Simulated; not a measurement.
# C₃H₈OSi₂: molecular dynamics (part 1 of 5)

C₃H₈OSi₂, computed with RKS BHLYP/6-31G.

It belongs to a series of runs on one base structure; here: dynamics from the last frame of an earlier run. Figures and captions count atoms from 1; the log counts them from 0 in places.

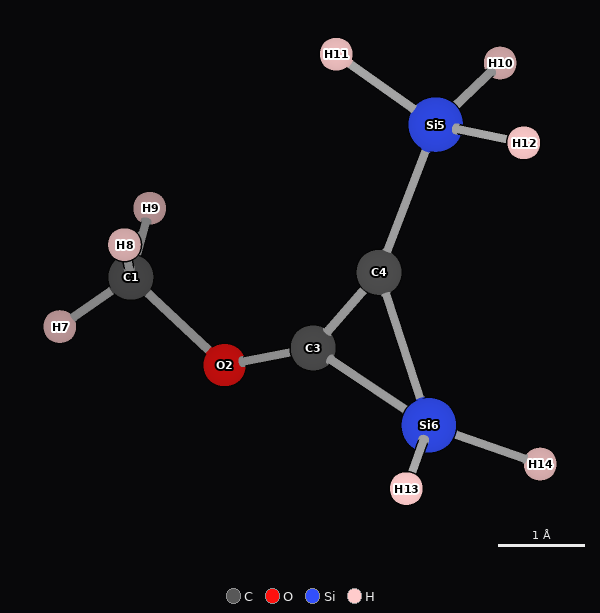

**Figure 1.** The input geometry (ball-and-stick view, seen at a tilt; atoms are numbered from 1 in the order of the input).

**Input**
```yaml
crystal:
  periodic: [false, false, false]
  atoms:
    - { symbol: C, position_ang: [-0.524813, -2.491709, -0.141711] }
    - { symbol: O, position_ang: [-1.261046, -1.392316, 0.586929] }
    - { symbol: C, position_ang: [-0.941407, -0.133619, 0.342477] }
    - { symbol: C, position_ang: [0.014416, 0.672959, 0.030317] }
    - { symbol: Si, position_ang: [1.785541, 1.186795, -0.392605] }
    - { symbol: Si, position_ang: [-1.639461, 1.634223, 0.364929] }
    - { symbol: H, position_ang: [-1.230718, -3.287577, -0.111436] }
    - { symbol: H, position_ang: [-0.332749, -2.092054, -1.151657] }
    - { symbol: H, position_ang: [0.409576, -2.750111, 0.340141] }
    - { symbol: H, position_ang: [2.820086, 1.213945, 0.673506] }
    - { symbol: H, position_ang: [2.245276, 0.263142, -1.452784] }
    - { symbol: H, position_ang: [1.671933, 2.602262, -0.719468] }
    - { symbol: H, position_ang: [-2.606136, 2.125949, -0.631368] }
    - { symbol: H, position_ang: [-1.683766, 2.543459, 1.541921] }
basis:
  gaussian: { orbitals: "6-31G" }
hamiltonian:
  xc: { name: BHLYP }
md:
  timestep: 0.5
  n_steps: 150
  ensemble: nve
  temperature: 200.0
  initial_velocities: maxwell_boltzmann
  seed: 452705
scf:
  lower_state_search: "off"
```

Launched with:
```bash
dft run input.yaml --threads 1 --pin off --max-ram 2048MiB --backend cpu --events-out ev --progress --plain --runs-dir out
```

**The program's output**
```
Engine: dft, aarch64-unknown-linux-gnu
Functional definition: BHLYP
  parameter a = 0.5
  exchange = (1 - a)*b88_x + a*exact_x
  correlation = lyp_c
these checks for a lower state are left out or cut short: stability, starts, cluster_reference, orbital_swaps, neighbouring_geometries, increment
1072 factors; integrals over basis functions are off by at most 1.6e-4 eV
mean field evaluation 1: about -21028.8255 eV, gradient 3.6e1 eV
mean field evaluation 2: about -21028.3440 eV, gradient 3.7e1 eV
mean field evaluation 4: about -21032.1890 eV, gradient 1.9e0 eV
mean field evaluation 8: about -21032.1959 eV, gradient 1.9e-1 eV
mean field evaluation 16: about -21032.1960 eV, gradient 9.0e-6 eV
mean field -21032.19598855 eV, -772.9189464449 hartree, gradient 9.1e-6 eV, S^2 0.000000; 0 other end points of the search recorded, 0 dependent functions left out
the calculation of the forces begins
reference -21032.19618636 eV, -772.9189537143 hartree; 31, 31 occupied and 47, 47 virtual orbitals, 1072 factors
md step     0: t =     0.00 fs  T =   200.0 K  F+E_penalty+E_count = -21032.19598855 eV  E_kin = 0.310224 eV  conserved = -21031.88576456 eV  (15 SCF iters)
these checks for a lower state are left out or cut short: stability, starts, cluster_reference, orbital_swaps, neighbouring_geometries, increment
1072 factors; integrals over basis functions are off by at most 1.6e-4 eV
mean field -21032.20679551 eV, -772.9193435930 hartree, gradient 3.4e-6 eV, S^2 0.000000; 0 other end points of the search recorded, 0 dependent functions left out
the calculation of the forces begins
reference -21032.20699329 eV, -772.9193508615 hartree; 31, 31 occupied and 47, 47 virtual orbitals, 1072 factors
md step     1: t =     0.50 fs  T =   206.8 K  F+E_penalty+E_count = -21032.20679551 eV  E_kin = 0.320849 eV  conserved = -21031.88594690 eV  (21 SCF iters)
[... from here on the SCF iterations and repeated set-up lines of each step are left out, up to the last step ...]
md step     2: t =     1.00 fs  T =   210.8 K  F+E_penalty+E_count = -21032.21288386 eV  E_kin = 0.326915 eV  conserved = -21031.88596891 eV  (21 SCF iters)
md step     3: t =     1.50 fs  T =   211.5 K  F+E_penalty+E_count = -21032.21395751 eV  E_kin = 0.328139 eV  conserved = -21031.88581815 eV  (21 SCF iters)
md step     4: t =     2.00 fs  T =   210.7 K  F+E_penalty+E_count = -21032.21240348 eV  E_kin = 0.326863 eV  conserved = -21031.88554034 eV  (21 SCF iters)
md step     5: t =     2.50 fs  T =   211.0 K  F+E_penalty+E_count = -21032.21256418 eV  E_kin = 0.327334 eV  conserved = -21031.88523053 eV  (21 SCF iters)
md step     6: t =     3.00 fs  T =   215.5 K  F+E_penalty+E_count = -21032.21924807 eV  E_kin = 0.334243 eV  conserved = -21031.88500479 eV  (21 SCF iters)
md step     7: t =     3.50 fs  T =   226.3 K  F+E_penalty+E_count = -21032.23592054 eV  E_kin = 0.350962 eV  conserved = -21031.88495809 eV  (21 SCF iters)
md step     8: t =     4.00 fs  T =   243.8 K  F+E_penalty+E_count = -21032.26325500 eV  E_kin = 0.378136 eV  conserved = -21031.88511887 eV  (21 SCF iters)
md step     9: t =     4.50 fs  T =   266.4 K  F+E_penalty+E_count = -21032.29870971 eV  E_kin = 0.413276 eV  conserved = -21031.88543363 eV  (21 SCF iters)
md step    10: t =     5.00 fs  T =   291.1 K  F+E_penalty+E_count = -21032.33735340 eV  E_kin = 0.451561 eV  conserved = -21031.88579286 eV  (21 SCF iters)
md step    11: t =     5.50 fs  T =   314.3 K  F+E_penalty+E_count = -21032.37355112 eV  E_kin = 0.487470 eV  conserved = -21031.88608082 eV  (21 SCF iters)
md step    12: t =     6.00 fs  T =   333.0 K  F+E_penalty+E_count = -21032.40276193 eV  E_kin = 0.516542 eV  conserved = -21031.88621974 eV  (21 SCF iters)
md step    13: t =     6.50 fs  T =   345.9 K  F+E_penalty+E_count = -21032.42277062 eV  E_kin = 0.536582 eV  conserved = -21031.88618857 eV  (21 SCF iters)
md step    14: t =     7.00 fs  T =   353.3 K  F+E_penalty+E_count = -21032.43402011 eV  E_kin = 0.547994 eV  conserved = -21031.88602571 eV  (21 SCF iters)
md step    15: t =     7.50 fs  T =   356.7 K  F+E_penalty+E_count = -21032.43902497 eV  E_kin = 0.553215 eV  conserved = -21031.88581016 eV  (21 SCF iters)
md step    16: t =     8.00 fs  T =   358.1 K  F+E_penalty+E_count = -21032.44112452 eV  E_kin = 0.555488 eV  conserved = -21031.88563639 eV  (21 SCF iters)
md step    17: t =     8.50 fs  T =   359.4 K  F+E_penalty+E_count = -21032.44301313 eV  E_kin = 0.557436 eV  conserved = -21031.88557710 eV  (21 SCF iters)
md step    18: t =     9.00 fs  T =   361.0 K  F+E_penalty+E_count = -21032.44561172 eV  E_kin = 0.559958 eV  conserved = -21031.88565323 eV  (21 SCF iters)
md step    19: t =     9.50 fs  T =   362.3 K  F+E_penalty+E_count = -21032.44773243 eV  E_kin = 0.561903 eV  conserved = -21031.88582929 eV  (21 SCF iters)
md step    20: t =    10.00 fs  T =   361.4 K  F+E_penalty+E_count = -21032.44662728 eV  E_kin = 0.560596 eV  conserved = -21031.88603134 eV  (21 SCF iters)
md step    21: t =    10.50 fs  T =   356.5 K  F+E_penalty+E_count = -21032.43912375 eV  E_kin = 0.552941 eV  conserved = -21031.88618278 eV  (21 SCF iters)
md step    22: t =    11.00 fs  T =   346.0 K  F+E_penalty+E_count = -21032.42283869 eV  E_kin = 0.536612 eV  conserved = -21031.88622709 eV  (22 SCF iters)
md step    23: t =    11.50 fs  T =   329.4 K  F+E_penalty+E_count = -21032.39707638 eV  E_kin = 0.510934 eV  conserved = -21031.88614225 eV  (22 SCF iters)
md step    24: t =    12.00 fs  T =   307.7 K  F+E_penalty+E_count = -21032.36320112 eV  E_kin = 0.477262 eV  conserved = -21031.88593895 eV  (22 SCF iters)
md step    25: t =    12.50 fs  T =   282.9 K  F+E_penalty+E_count = -21032.32444977 eV  E_kin = 0.438786 eV  conserved = -21031.88566339 eV  (22 SCF iters)
md step    26: t =    13.00 fs  T =   257.8 K  F+E_penalty+E_count = -21032.28519310 eV  E_kin = 0.399805 eV  conserved = -21031.88538848 eV  (22 SCF iters)
md step    27: t =    13.50 fs  T =   235.1 K  F+E_penalty+E_count = -21032.24978462 eV  E_kin = 0.364592 eV  conserved = -21031.88519288 eV  (22 SCF iters)
md step    28: t =    14.00 fs  T =   216.8 K  F+E_penalty+E_count = -21032.22133353 eV  E_kin = 0.336205 eV  conserved = -21031.88512811 eV  (22 SCF iters)
md step    29: t =    14.50 fs  T =   203.5 K  F+E_penalty+E_count = -21032.20090645 eV  E_kin = 0.315714 eV  conserved = -21031.88519227 eV  (22 SCF iters)
md step    30: t =    15.00 fs  T =   194.8 K  F+E_penalty+E_count = -21032.18755983 eV  E_kin = 0.302231 eV  conserved = -21031.88532891 eV  (22 SCF iters)
md step    31: t =    15.50 fs  T =   189.4 K  F+E_penalty+E_count = -21032.17920936 eV  E_kin = 0.293754 eV  conserved = -21031.88545487 eV  (22 SCF iters)
md step    32: t =    16.00 fs  T =   185.9 K  F+E_penalty+E_count = -21032.17390911 eV  E_kin = 0.288408 eV  conserved = -21031.88550113 eV  (22 SCF iters)
md step    33: t =    16.50 fs  T =   184.1 K  F+E_penalty+E_count = -21032.17093839 eV  E_kin = 0.285500 eV  conserved = -21031.88543854 eV  (22 SCF iters)
md step    34: t =    17.00 fs  T =   184.4 K  F+E_penalty+E_count = -21032.17126181 eV  E_kin = 0.285974 eV  conserved = -21031.88528807 eV  (22 SCF iters)
md step    35: t =    17.50 fs  T =   188.3 K  F+E_penalty+E_count = -21032.17720235 eV  E_kin = 0.292088 eV  conserved = -21031.88511439 eV  (22 SCF iters)
md step    36: t =    18.00 fs  T =   197.6 K  F+E_penalty+E_count = -21032.19143026 eV  E_kin = 0.306425 eV  conserved = -21031.88500570 eV  (22 SCF iters)
md step    37: t =    18.50 fs  T =   213.1 K  F+E_penalty+E_count = -21032.21558826 eV  E_kin = 0.330547 eV  conserved = -21031.88504123 eV  (22 SCF iters)
md step    38: t =    19.00 fs  T =   234.5 K  F+E_penalty+E_count = -21032.24906028 eV  E_kin = 0.363803 eV  conserved = -21031.88525686 eV  (22 SCF iters)
md step    39: t =    19.50 fs  T =   259.7 K  F+E_penalty+E_count = -21032.28842908 eV  E_kin = 0.402808 eV  conserved = -21031.88562157 eV  (22 SCF iters)
md step    40: t =    20.00 fs  T =   284.9 K  F+E_penalty+E_count = -21032.32795337 eV  E_kin = 0.441906 eV  conserved = -21031.88604753 eV  (22 SCF iters)
md step    41: t =    20.50 fs  T =   305.9 K  F+E_penalty+E_count = -21032.36092973 eV  E_kin = 0.474507 eV  conserved = -21031.88642323 eV  (22 SCF iters)
md step    42: t =    21.00 fs  T =   319.0 K  F+E_penalty+E_count = -21032.38142723 eV  E_kin = 0.494774 eV  conserved = -21031.88665367 eV  (22 SCF iters)
md step    43: t =    21.50 fs  T =   321.8 K  F+E_penalty+E_count = -21032.38579367 eV  E_kin = 0.499109 eV  conserved = -21031.88668506 eV  (22 SCF iters)
md step    44: t =    22.00 fs  T =   314.0 K  F+E_penalty+E_count = -21032.37353801 eV  E_kin = 0.487028 eV  conserved = -21031.88650956 eV  (22 SCF iters)
md step    45: t =    22.50 fs  T =   297.4 K  F+E_penalty+E_count = -21032.34745361 eV  E_kin = 0.461287 eV  conserved = -21031.88616627 eV  (21 SCF iters)
md step    46: t =    23.00 fs  T =   275.4 K  F+E_penalty+E_count = -21032.31297458 eV  E_kin = 0.427235 eV  conserved = -21031.88573933 eV  (21 SCF iters)
md step    47: t =    23.50 fs  T =   252.4 K  F+E_penalty+E_count = -21032.27683728 eV  E_kin = 0.391497 eV  conserved = -21031.88534072 eV  (21 SCF iters)
md step    48: t =    24.00 fs  T =   232.2 K  F+E_penalty+E_count = -21032.24530686 eV  E_kin = 0.360227 eV  conserved = -21031.88507987 eV  (21 SCF iters)
md step    49: t =    24.50 fs  T =   217.6 K  F+E_penalty+E_count = -21032.22248451 eV  E_kin = 0.337466 eV  conserved = -21031.88501831 eV  (21 SCF iters)
md step    50: t =    25.00 fs  T =   209.0 K  F+E_penalty+E_count = -21032.20937096 eV  E_kin = 0.324230 eV  conserved = -21031.88514088 eV  (21 SCF iters)
md step    51: t =    25.50 fs  T =   205.5 K  F+E_penalty+E_count = -21032.20411154 eV  E_kin = 0.318749 eV  conserved = -21031.88536226 eV  (21 SCF iters)
md step    52: t =    26.00 fs  T =   204.8 K  F+E_penalty+E_count = -21032.20329596 eV  E_kin = 0.317723 eV  conserved = -21031.88557296 eV  (21 SCF iters)
md step    53: t =    26.50 fs  T =   205.0 K  F+E_penalty+E_count = -21032.20366191 eV  E_kin = 0.317976 eV  conserved = -21031.88568594 eV  (21 SCF iters)
md step    54: t =    27.00 fs  T =   204.9 K  F+E_penalty+E_count = -21032.20345482 eV  E_kin = 0.317785 eV  conserved = -21031.88567019 eV  (21 SCF iters)
md step    55: t =    27.50 fs  T =   204.6 K  F+E_penalty+E_count = -21032.20291923 eV  E_kin = 0.317361 eV  conserved = -21031.88555868 eV  (21 SCF iters)
md step    56: t =    28.00 fs  T =   205.2 K  F+E_penalty+E_count = -21032.20379013 eV  E_kin = 0.318358 eV  conserved = -21031.88543177 eV  (21 SCF iters)
md step    57: t =    28.50 fs  T =   208.0 K  F+E_penalty+E_count = -21032.20805020 eV  E_kin = 0.322672 eV  conserved = -21031.88537842 eV  (21 SCF iters)
md step    58: t =    29.00 fs  T =   213.5 K  F+E_penalty+E_count = -21032.21655676 eV  E_kin = 0.331107 eV  conserved = -21031.88544964 eV  (21 SCF iters)
md step    59: t =    29.50 fs  T =   220.9 K  F+E_penalty+E_count = -21032.22825107 eV  E_kin = 0.342622 eV  conserved = -21031.88562919 eV  (21 SCF iters)
md step    60: t =    30.00 fs  T =   228.6 K  F+E_penalty+E_count = -21032.24038721 eV  E_kin = 0.354544 eV  conserved = -21031.88584366 eV  (21 SCF iters)
md step    61: t =    30.50 fs  T =   234.4 K  F+E_penalty+E_count = -21032.24964588 eV  E_kin = 0.363644 eV  conserved = -21031.88600139 eV  (21 SCF iters)
md step    62: t =    31.00 fs  T =   236.9 K  F+E_penalty+E_count = -21032.25354371 eV  E_kin = 0.367508 eV  conserved = -21031.88603543 eV  (22 SCF iters)
md step    63: t =    31.50 fs  T =   235.7 K  F+E_penalty+E_count = -21032.25149378 eV  E_kin = 0.365569 eV  conserved = -21031.88592499 eV  (22 SCF iters)
md step    64: t =    32.00 fs  T =   231.8 K  F+E_penalty+E_count = -21032.24517138 eV  E_kin = 0.359479 eV  conserved = -21031.88569231 eV  (22 SCF iters)
md step    65: t =    32.50 fs  T =   227.4 K  F+E_penalty+E_count = -21032.23818260 eV  E_kin = 0.352789 eV  conserved = -21031.88539315 eV  (22 SCF iters)
md step    66: t =    33.00 fs  T =   225.7 K  F+E_penalty+E_count = -21032.23518441 eV  E_kin = 0.350077 eV  conserved = -21031.88510727 eV  (22 SCF iters)
md step    67: t =    33.50 fs  T =   229.3 K  F+E_penalty+E_count = -21032.24062755 eV  E_kin = 0.355705 eV  conserved = -21031.88492273 eV  (22 SCF iters)
md step    68: t =    34.00 fs  T =   240.1 K  F+E_penalty+E_count = -21032.25735679 eV  E_kin = 0.372442 eV  conserved = -21031.88491497 eV  (22 SCF iters)
md step    69: t =    34.50 fs  T =   258.1 K  F+E_penalty+E_count = -21032.28544036 eV  E_kin = 0.400326 eV  conserved = -21031.88511413 eV  (22 SCF iters)
md step    70: t =    35.00 fs  T =   281.2 K  F+E_penalty+E_count = -21032.32172479 eV  E_kin = 0.436244 eV  conserved = -21031.88548031 eV  (22 SCF iters)
md step    71: t =    35.50 fs  T =   305.9 K  F+E_penalty+E_count = -21032.36046236 eV  E_kin = 0.474552 eV  conserved = -21031.88591053 eV  (22 SCF iters)
md step    72: t =    36.00 fs  T =   327.9 K  F+E_penalty+E_count = -21032.39490685 eV  E_kin = 0.508631 eV  conserved = -21031.88627575 eV  (22 SCF iters)
md step    73: t =    36.50 fs  T =   343.5 K  F+E_penalty+E_count = -21032.41931380 eV  E_kin = 0.532844 eV  conserved = -21031.88646947 eV  (22 SCF iters)
md step    74: t =    37.00 fs  T =   350.8 K  F+E_penalty+E_count = -21032.43060340 eV  E_kin = 0.544159 eV  conserved = -21031.88644392 eV  (22 SCF iters)
md step    75: t =    37.50 fs  T =   350.0 K  F+E_penalty+E_count = -21032.42911547 eV  E_kin = 0.542892 eV  conserved = -21031.88622305 eV  (22 SCF iters)
md step    76: t =    38.00 fs  T =   343.2 K  F+E_penalty+E_count = -21032.41823848 eV  E_kin = 0.532346 eV  conserved = -21031.88589255 eV  (22 SCF iters)
md step    77: t =    38.50 fs  T =   333.6 K  F+E_penalty+E_count = -21032.40307462 eV  E_kin = 0.517505 eV  conserved = -21031.88556964 eV  (22 SCF iters)
md step    78: t =    39.00 fs  T =   324.5 K  F+E_penalty+E_count = -21032.38863720 eV  E_kin = 0.503283 eV  conserved = -21031.88535450 eV  (22 SCF iters)
md step    79: t =    39.50 fs  T =   317.8 K  F+E_penalty+E_count = -21032.37829093 eV  E_kin = 0.492997 eV  conserved = -21031.88529402 eV  (23 SCF iters)
md step    80: t =    40.00 fs  T =   314.4 K  F+E_penalty+E_count = -21032.37301722 eV  E_kin = 0.487649 eV  conserved = -21031.88536789 eV  (23 SCF iters)
md step    81: t =    40.50 fs  T =   313.4 K  F+E_penalty+E_count = -21032.37168989 eV  E_kin = 0.486177 eV  conserved = -21031.88551297 eV  (23 SCF iters)
md step    82: t =    41.00 fs  T =   313.6 K  F+E_penalty+E_count = -21032.37204149 eV  E_kin = 0.486385 eV  conserved = -21031.88565692 eV  (22 SCF iters)
md step    83: t =    41.50 fs  T =   313.4 K  F+E_penalty+E_count = -21032.37179472 eV  E_kin = 0.486049 eV  conserved = -21031.88574577 eV  (22 SCF iters)
md step    84: t =    42.00 fs  T =   311.9 K  F+E_penalty+E_count = -21032.36953594 eV  E_kin = 0.483784 eV  conserved = -21031.88575240 eV  (22 SCF iters)
md step    85: t =    42.50 fs  T =   309.1 K  F+E_penalty+E_count = -21032.36516851 eV  E_kin = 0.479493 eV  conserved = -21031.88567505 eV  (22 SCF iters)
md step    86: t =    43.00 fs  T =   305.9 K  F+E_penalty+E_count = -21032.35994567 eV  E_kin = 0.474411 eV  conserved = -21031.88553482 eV  (22 SCF iters)
md step    87: t =    43.50 fs  T =   303.5 K  F+E_penalty+E_count = -21032.35610731 eV  E_kin = 0.470729 eV  conserved = -21031.88537810 eV  (23 SCF iters)
md step    88: t =    44.00 fs  T =   303.6 K  F+E_penalty+E_count = -21032.35612940 eV  E_kin = 0.470861 eV  conserved = -21031.88526831 eV  (23 SCF iters)
md step    89: t =    44.50 fs  T =   307.2 K  F+E_penalty+E_count = -21032.36171963 eV  E_kin = 0.476454 eV  conserved = -21031.88526538 eV  (23 SCF iters)
md step    90: t =    45.00 fs  T =   314.3 K  F+E_penalty+E_count = -21032.37289993 eV  E_kin = 0.487506 eV  conserved = -21031.88539378 eV  (22 SCF iters)
md step    91: t =    45.50 fs  T =   323.7 K  F+E_penalty+E_count = -21032.38765276 eV  E_kin = 0.502031 eV  conserved = -21031.88562146 eV  (21 SCF iters)
md step    92: t =    46.00 fs  T =   333.0 K  F+E_penalty+E_count = -21032.40243531 eV  E_kin = 0.516568 eV  conserved = -21031.88586742 eV  (21 SCF iters)
md step    93: t =    46.50 fs  T =   340.0 K  F+E_penalty+E_count = -21032.41343388 eV  E_kin = 0.527396 eV  conserved = -21031.88603831 eV  (21 SCF iters)
md step    94: t =    47.00 fs  T =   342.9 K  F+E_penalty+E_count = -21032.41801190 eV  E_kin = 0.531942 eV  conserved = -21031.88606972 eV  (21 SCF iters)
md step    95: t =    47.50 fs  T =   341.5 K  F+E_penalty+E_count = -21032.41569460 eV  E_kin = 0.529737 eV  conserved = -21031.88595775 eV  (21 SCF iters)
md step    96: t =    48.00 fs  T =   336.8 K  F+E_penalty+E_count = -21032.40822491 eV  E_kin = 0.522463 eV  conserved = -21031.88576222 eV  (21 SCF iters)
md step    97: t =    48.50 fs  T =   330.8 K  F+E_penalty+E_count = -21032.39863707 eV  E_kin = 0.513056 eV  conserved = -21031.88558114 eV  (21 SCF iters)
md step    98: t =    49.00 fs  T =   325.1 K  F+E_penalty+E_count = -21032.38974313 eV  E_kin = 0.504239 eV  conserved = -21031.88550450 eV  (21 SCF iters)
md step    99: t =    49.50 fs  T =   320.5 K  F+E_penalty+E_count = -21032.38274642 eV  E_kin = 0.497178 eV  conserved = -21031.88556832 eV  (21 SCF iters)
```

The BHLYP/6-31G dynamics run behind this (14 atoms in its input) took 11 min of wall time on one thread of Arm Neoverse V1, with a peak memory of 0.16 GiB. The host was shared, so the time is rough. The program was a development build.
